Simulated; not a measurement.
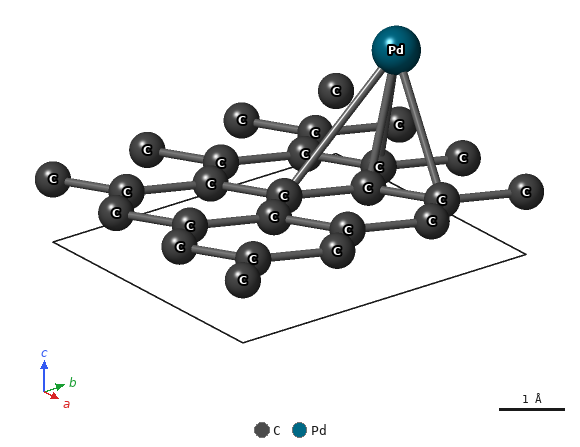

A slab of composition PdC18, before the relaxation. Style: ball-and-stick. Shown: the cell of the calculation, outlined in the plane, without the vacuum, slightly off an axis.

It is Pd on graphene monolayer, set down by a guess. The run was meant to prepare an end point of a later path (adatom hop) calculation, from a guessed geometry; whether the relaxed structure still is that end point isn't judged here.

These are results of DFT PBE, scalar-relativistic, plane waves, PAW, not measurements.

Input file:
```yaml
crystal:
  lattice:
    - [7.398, 0.0, 0.0]
    - [-3.699, 6.406856, 0.0]
    - [0.0, 0.0, 13.0]
  atoms:
    - { symbol: C, position: [0.0, 0.0, 0.07692308] }
    - { symbol: C, position: [0.22222222, 0.11111111, 0.07692308] }
    - { symbol: C, position: [0.0, 0.33333333, 0.07692308] }
    - { symbol: C, position: [0.22222222, 0.44444444, 0.07692308] }
    - { symbol: C, position: [0.0, 0.66666666, 0.07692308] }
    - { symbol: C, position: [0.22222222, 0.77777777, 0.07692308] }
    - { symbol: C, position: [0.33333333, 0.0, 0.07692308] }
    - { symbol: C, position: [0.55555556, 0.11111111, 0.07692308] }
    - { symbol: C, position: [0.33333333, 0.33333333, 0.07692308] }
    - { symbol: C, position: [0.55555555, 0.44444444, 0.07692308] }
    - { symbol: C, position: [0.33333333, 0.66666666, 0.07692308] }
    - { symbol: C, position: [0.55555555, 0.77777777, 0.07692308] }
    - { symbol: C, position: [0.66666667, 0.0, 0.07692308] }
    - { symbol: C, position: [0.88888889, 0.11111111, 0.07692308] }
    - { symbol: C, position: [0.66666667, 0.33333333, 0.07692308] }
    - { symbol: C, position: [0.88888889, 0.44444444, 0.07692308] }
    - { symbol: C, position: [0.66666666, 0.66666666, 0.07692308] }
    - { symbol: C, position: [0.88888889, 0.77777777, 0.07692308] }
    - { symbol: Pd, position: [0.7037037, 0.74074073, 0.24230769] }
basis:
  ecutwfc: 420.0
kpoints:
  mp_grid: { grid: [2, 2, 1] }
hamiltonian:
  xc: pbe
scf:
  occupations: { method: fermi_dirac, width: 0.05 }
  lower_state_search: "off"
relax:
  f_tol: 0.03
  max_steps: 60
  adjacent_minimum: "off"
output:
  write_density: true
  write_potential: true
  elf: true
  volumetric_format: npy
```

Command:
```bash
dft run input.yaml --threads 1 --pin off --max-ram 3072MiB --backend cpu --events-out ev --progress --plain --runs-dir out
```

Where does the relaxation end?

Answer. The atom that moves furthest relative to the structure's centre is Pd19 (0.12 Å within the plane). Largest moves by element: Pd 0.12 Å, C 0.08 Å. The lattice vectors keep their values. Among the contacts that change: C17–Pd19 2.202 → 2.095 Å, C10–Pd19 2.868 → 2.799 Å, C12–Pd19 2.490 → 2.447 Å, C10–C17 1.424 → 1.439 Å. Among the angles between lasting bonds that change: C13–C12–Pd19 95.5° → 101.0°, C17–C12–Pd19 61.5° → 58.6°. The energy falls by 92.7 meV per cell of the calculation in 6 accepted moves (7 points after the start). The largest force component goes from 0.73 to 0.019 eV/Å. The line search rejected the trial step at point 3 of the run, counted from 0.

History of the run:

```json
{"step": "0", "E − E(0), meV/atom": "0.00", "largest force component, eV/Å": "0.7334", "note": ""}
{"step": "1", "E − E(0), meV/atom": "-3.69", "largest force component, eV/Å": "0.4078", "note": ""}
{"step": "2", "E − E(0), meV/atom": "-4.59", "largest force component, eV/Å": "0.2911", "note": ""}
{"step": "3", "E − E(0), meV/atom": "-4.27", "largest force component, eV/Å": "0.3341", "note": "rejected"}
{"step": "4", "E − E(0), meV/atom": "-4.72", "largest force component, eV/Å": "0.2201", "note": ""}
{"step": "5", "E − E(0), meV/atom": "-4.86", "largest force component, eV/Å": "0.0572", "note": ""}
{"step": "6", "E − E(0), meV/atom": "-4.86", "largest force component, eV/Å": "0.0781", "note": ""}
{"step": "7", "E − E(0), meV/atom": "-4.88", "largest force component, eV/Å": "0.0189", "note": ""}
```

Final geometry:

```
C Pd
1.0
     7.39800    0.00000    0.00000
    -3.69900    6.40686    0.00000
     0.00000    0.00000   13.00000
C Pd
18 1
Direct
  0.00138 0.00275 0.07660
  0.22251 0.11174 0.07517
  0.00083 0.33499 0.07327
  0.22256 0.44516 0.07498
  0.00152 0.66783 0.07804
  0.22246 0.77825 0.07710
  0.33402 0.00137 0.07635
  0.55590 0.11174 0.07517
  0.33366 0.33437 0.07468
  0.55452 0.44238 0.07692
  0.33297 0.66783 0.07804
  0.55489 0.77941 0.08254
  0.66803 0.00275 0.07660
  0.88950 0.11234 0.07365
  0.66738 0.33437 0.07468
  0.88927 0.44516 0.07498
  0.66664 0.66661 0.08341
  0.89119 0.77941 0.08254
  0.69447 0.72227 0.24220
```

The end point in the same view:

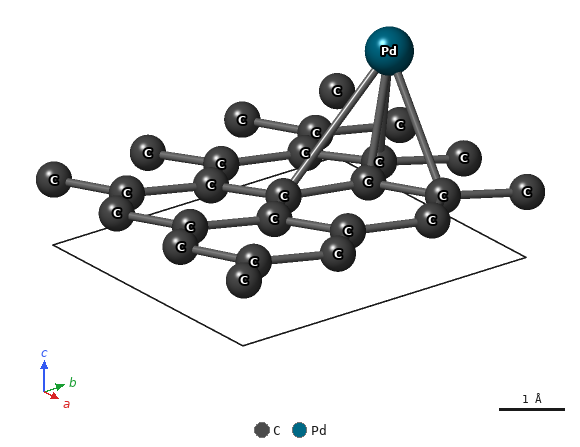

Limits of the set-up: the periodic images lie only 7.4 Å apart, so the values are limited by the cell's size.

Time and hardware: the PBE relaxation behind this (19 atoms in its input) took 50 s on one thread of Arm Neoverse V2, with a peak memory of 0.72 GiB. The host was shared, so the time is rough. The program was a development build.
